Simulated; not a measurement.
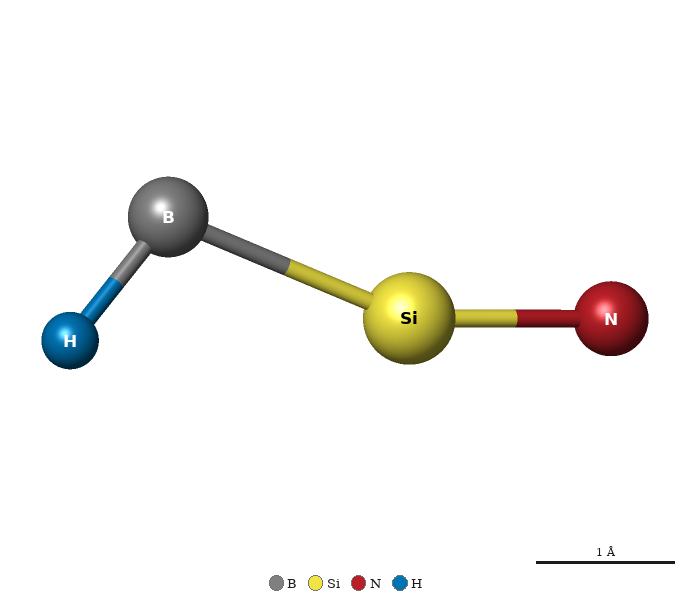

Every bond is drawn as one stick, whatever its order.

The species has charge −1 and is a spin singlet. Computed geometry: PBE0-D4/def2-TZVPD optimisation. No frequency run is at hand to confirm it as a minimum.

Identify the structure.

The species is BHNSi⁻. All atoms lie on one plane. Coordination: 1 B bent; 1 Si bent.

Timing: the PBE0-D4/def2-TZVPD run behind this (4 atoms in its input) took 9.5 s of wall time on 2 threads of Arm Neoverse V2. The host was shared, and the program was a development build.
